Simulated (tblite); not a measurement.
# Geometry relaxation of C8H14F2

C8H14F2, computed with GFN2-xTB geometry optimisation, gas phase (tblite 0.8.0).

It belongs to a series of runs on one base structure; here: constitutional isomer.

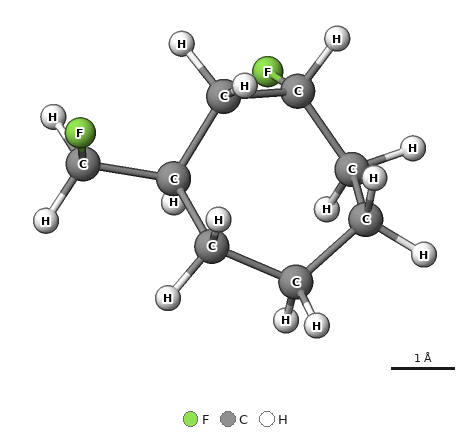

Fig. 1: The input geometry (ball-and-stick view, seen at a tilt). Bond lengths as drawn: C–C 1.51 to 1.56 Å, C–F 1.37 to 1.38 Å and C–H 1.09 to 1.11 Å.

Summary

```tsv
quantity	value
outcome	converged
total energy	−918.6423 eV
hardware	1 CPU thread, shared host
peak memory	0.18 GiB
```

Input file
```
{"job": {"kind": "relax", "xc": "GFN2-xTB", "basis": "xTB"}, "charge": 0, "multiplicity": 1}
F      3.111700     0.609200     0.461700
C      2.589600    -0.204500    -0.504600
C      1.073200    -0.217900    -0.399600
C      0.542900     1.220000    -0.668500
C     -0.960500     1.334600    -0.890300
C     -1.856500     0.767900     0.201400
C     -1.848300    -0.751000     0.218900
C     -0.720400    -1.383900     1.035900
F     -0.572500    -2.671800     0.573300
C      0.636900    -0.719600     0.991600
H      2.934100     0.152700    -1.470300
H      3.005500    -1.212700    -0.335700
H      0.685900    -0.889600    -1.171500
H      0.831000     1.866400     0.172100
H      1.043100     1.631300    -1.543800
H     -1.196300     2.403400    -1.000900
H     -1.212100     0.869400    -1.852800
H     -2.878300     1.094600    -0.002800
H     -1.583100     1.184600     1.188700
H     -2.792600    -1.101900     0.656900
H     -1.843800    -1.144400    -0.796000
H     -1.036400    -1.471300     2.081100
H      1.376200    -1.449000     1.358000
H      0.659000     0.103400     1.704900
```

The first line tells a small driver script what to run in tblite; the rest is the geometry in Å.

Launched with:
```bash
OMP_NUM_THREADS=1 python <driver script> task.json out
```

What the program printed
```
step      E/eV     max force
  0    -918.58147    0.862
  1    -918.61385    0.250
  2    -918.62134    0.186
  3    -918.62938    0.192
  4    -918.63295    0.149
  5    -918.63548    0.078
  6    -918.63660    0.070
  7    -918.63748    0.063
  8    -918.63817    0.057
  9    -918.63870    0.042
 10    -918.63905    0.042
 11    -918.63937    0.043
 12    -918.63973    0.037
 13    -918.64011    0.036
 14    -918.64043    0.037
 15    -918.64068    0.037
 16    -918.64091    0.033
 17    -918.64118    0.035
 18    -918.64143    0.027
 19    -918.64162    0.027
 20    -918.64176    0.025
 21    -918.64191    0.026
 22    -918.64204    0.022
 23    -918.64212    0.017
 24    -918.64217    0.015
 25    -918.64221    0.014
 26    -918.64226    0.015
 27    -918.64229    0.012
 28    -918.64232    0.009
```

Trajectory as extended XYZ (Å, eV, eV/Å), 4 of the 29 frames kept, from step=0 to step=28
```
24
Properties=species:S:1:pos:R:3:forces:R:3 step=0 energy=-918.58147
F     3.1117    0.6092    0.4617    0.2310   0.1540   0.0770
C     2.5896   -0.2045   -0.5046   -0.0350  -0.6280   0.1940
C     1.0732   -0.2179   -0.3996   -0.6280   0.5900  -0.0320
C     0.5429    1.2200   -0.6685    0.1760  -0.2060   0.4690
C    -0.9605    1.3346   -0.8903   -0.0290   0.3840  -0.4010
C    -1.8565    0.7679    0.2014    0.1070   0.2240   0.2430
C    -1.8483   -0.7510    0.2189   -0.4580  -0.1520   0.4010
C    -0.7204   -1.3839    1.0359   -0.2340   0.1330  -0.1080
F    -0.5725   -2.6718    0.5733    0.0130  -0.5240  -0.0590
C     0.6369   -0.7196    0.9916    0.6110   0.2210  -0.0890
H     2.9341    0.1527   -1.4703    0.0670   0.2290  -0.1970
H     3.0055   -1.2127   -0.3357   -0.0460   0.1830   0.0340
H     0.6859   -0.8896   -1.1715    0.0560  -0.0280   0.0370
H     0.8310    1.8664    0.1721   -0.0300  -0.2200  -0.0400
H     1.0431    1.6313   -1.5438    0.0490  -0.0810  -0.1540
H    -1.1963    2.4034   -1.0009    0.0880  -0.1450   0.0240
H    -1.2121    0.8694   -1.8528   -0.0260  -0.0570   0.1950
H    -2.8783    1.0946   -0.0028   -0.0080   0.0320  -0.0200
H    -1.5831    1.1846    1.1887   -0.0200  -0.2450  -0.3920
H    -2.7926   -1.1019    0.6569    0.1000   0.0090  -0.0100
H    -1.8438   -1.1444   -0.7960    0.2450   0.0430  -0.1030
H    -1.0364   -1.4713    2.0811    0.0170  -0.0910   0.1190
H     1.3762   -1.4490    1.3580   -0.2170   0.0510  -0.1340
H     0.6590    0.1034    1.7049   -0.0260   0.1230  -0.0550
24
Properties=species:S:1:pos:R:3:forces:R:3 step=9 energy=-918.63870
F     3.1401    0.6100    0.4557   -0.0200  -0.0120  -0.0120
C     2.5823   -0.2082   -0.4995   -0.0250  -0.0030  -0.0100
C     1.0546   -0.1984   -0.3989   -0.0140   0.0240  -0.0160
C     0.5438    1.2221   -0.6600   -0.0160   0.0290  -0.0110
C    -0.9597    1.3445   -0.8999    0.0180  -0.0020  -0.0100
C    -1.8551    0.7713    0.1988    0.0300   0.0160  -0.0210
C    -1.8618   -0.7560    0.2314    0.0060   0.0140   0.0030
C    -0.7298   -1.3883    1.0407    0.0180  -0.0180   0.0060
F    -0.5750   -2.6926    0.5817   -0.0060  -0.0270  -0.0140
C     0.6328   -0.7056    0.9840    0.0140   0.0080   0.0010
H     2.9258    0.1690   -1.4688   -0.0150  -0.0050   0.0080
H     2.9892   -1.2093   -0.3265    0.0030  -0.0150  -0.0040
H     0.6830   -0.8820   -1.1680    0.0130   0.0060  -0.0110
H     0.8325    1.8490    0.1866   -0.0110   0.0060  -0.0040
H     1.0506    1.6168   -1.5451   -0.0010   0.0120   0.0210
H    -1.1873    2.4081   -1.0114   -0.0060  -0.0210  -0.0100
H    -1.2147    0.8575   -1.8446    0.0090  -0.0100   0.0080
H    -2.8755    1.1065   -0.0041    0.0220   0.0010   0.0360
H    -1.5649    1.1694    1.1722    0.0050   0.0000  -0.0050
H    -2.8036   -1.1081    0.6562   -0.0280  -0.0110  -0.0260
H    -1.8074   -1.1373   -0.7907    0.0230  -0.0030   0.0170
H    -1.0219   -1.4960    2.0940   -0.0120   0.0110   0.0110
H     1.3583   -1.4448    1.3315    0.0110  -0.0130   0.0240
H     0.6520    0.1221    1.6923   -0.0160   0.0130   0.0180
24
Properties=species:S:1:pos:R:3:forces:R:3 step=19 energy=-918.64162
F     3.1335    0.6038    0.4530    0.0160  -0.0140  -0.0170
C     2.5738   -0.2117   -0.5031   -0.0100   0.0030  -0.0010
C     1.0479   -0.1934   -0.3979   -0.0010   0.0000   0.0000
C     0.5430    1.2305   -0.6574   -0.0120   0.0030   0.0010
C    -0.9584    1.3426   -0.9062   -0.0030  -0.0050  -0.0020
C    -1.8435    0.7720    0.2017    0.0080  -0.0060  -0.0080
C    -1.8554   -0.7566    0.2291    0.0140   0.0010   0.0000
C    -0.7315   -1.3938    1.0455    0.0130  -0.0010   0.0010
F    -0.5783   -2.6990    0.5867    0.0050   0.0080  -0.0010
C     0.6283   -0.7045    0.9862    0.0080   0.0060   0.0140
H     2.9133    0.1660   -1.4737    0.0050  -0.0020   0.0180
H     2.9781   -1.2154   -0.3337   -0.0050   0.0120  -0.0010
H     0.6757   -0.8718   -1.1711   -0.0160  -0.0010   0.0060
H     0.8209    1.8567    0.1932    0.0010  -0.0070   0.0060
H     1.0571    1.6308   -1.5355   -0.0040  -0.0050   0.0100
H    -1.1968    2.4019   -1.0305    0.0020  -0.0090  -0.0080
H    -1.2063    0.8403   -1.8445   -0.0020   0.0020  -0.0020
H    -2.8653    1.1126    0.0185    0.0110   0.0020   0.0120
H    -1.5362    1.1680    1.1708   -0.0050  -0.0140  -0.0040
H    -2.8059   -1.1098    0.6346    0.0080  -0.0090  -0.0160
H    -1.7789   -1.1363   -0.7921   -0.0230   0.0140   0.0010
H    -1.0251   -1.5008    2.0988   -0.0100   0.0140  -0.0060
H     1.3594   -1.4355    1.3402    0.0050  -0.0170  -0.0090
H     0.6388    0.1232    1.6948   -0.0060   0.0250   0.0060
24
Properties=species:S:1:pos:R:3:forces:R:3 step=28 energy=-918.64232
F     3.1386    0.5984    0.4496    0.0050  -0.0070  -0.0040
C     2.5714   -0.2135   -0.5051   -0.0050   0.0000   0.0000
C     1.0460   -0.1910   -0.3951   -0.0010   0.0000  -0.0010
C     0.5413    1.2326   -0.6547   -0.0010   0.0000   0.0010
C    -0.9592    1.3412   -0.9087   -0.0020  -0.0010   0.0050
C    -1.8403    0.7711    0.2024   -0.0060  -0.0050  -0.0020
C    -1.8528   -0.7574    0.2244    0.0030  -0.0010   0.0000
C    -0.7304   -1.3923    1.0450    0.0030   0.0040   0.0000
F    -0.5727   -2.6977    0.5892   -0.0010   0.0040   0.0040
C     0.6288   -0.7013    0.9900    0.0010   0.0040   0.0010
H     2.9108    0.1650   -1.4751   -0.0020  -0.0080   0.0030
H     2.9720   -1.2187   -0.3375    0.0000   0.0050  -0.0060
H     0.6671   -0.8694   -1.1650    0.0060  -0.0040  -0.0040
H     0.8150    1.8567    0.1988   -0.0010   0.0050  -0.0010
H     1.0586    1.6341   -1.5299    0.0010   0.0030   0.0030
H    -1.2001    2.3989   -1.0393    0.0010  -0.0020   0.0040
H    -1.2045    0.8344   -1.8455    0.0010   0.0020   0.0060
H    -2.8621    1.1150    0.0290   -0.0040   0.0030  -0.0030
H    -1.5262    1.1618    1.1714   -0.0010  -0.0050  -0.0070
H    -2.8034   -1.1152    0.6254    0.0020   0.0030  -0.0040
H    -1.7768   -1.1322   -0.7984    0.0020  -0.0020   0.0030
H    -1.0307   -1.4949    2.0968    0.0010  -0.0030  -0.0040
H     1.3607   -1.4330    1.3419   -0.0040   0.0000   0.0020
H     0.6372    0.1275    1.6979    0.0020   0.0030   0.0050
```

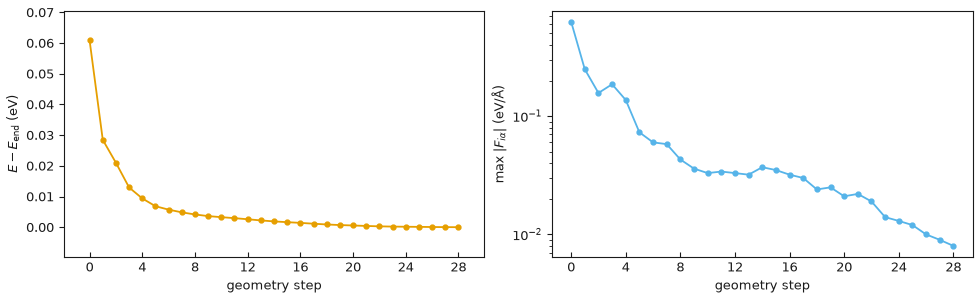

Fig. 2: Progress of the relaxation, step by step (steps are counted from 0).

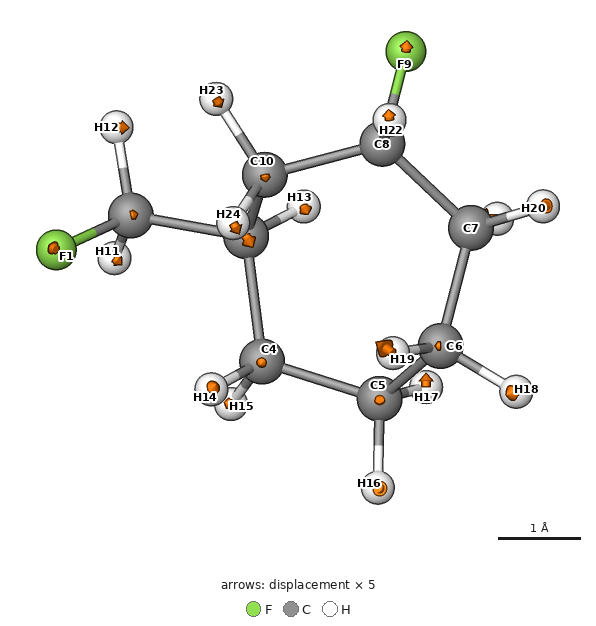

Fig. 3: The starting structure with the displacements as orange arrows, magnified 5 times (ball-and-stick view, seen at a tilt). The two geometries are laid on each other by the best rigid fit. The energy falls by 0.061 eV in 28 geometry steps. Largest force component: 0.63 eV/Å at the start, 0.008 eV/Å at the end. The largest move after the best rigid fit is that of H21, 0.068 Å. By element the largest moves are H 0.068 Å, C 0.039 Å, F 0.031 Å. Among the contacts that change: C3–C4 1.556 → 1.533 Å, C8–F9 1.376 → 1.392 Å, C6–H19 1.106 → 1.091 Å, C8–C10 1.512 → 1.526 Å. Among the angles that change: C8–C7–H21 110.2° → 108.0°. (Atoms are counted from 1 in the order of the input.)

The GFN2-xTB geometry optimisation behind this (24 atoms in its input) took 0.36 s on one thread of Arm Neoverse N1. The machine was shared, so the time is rough.
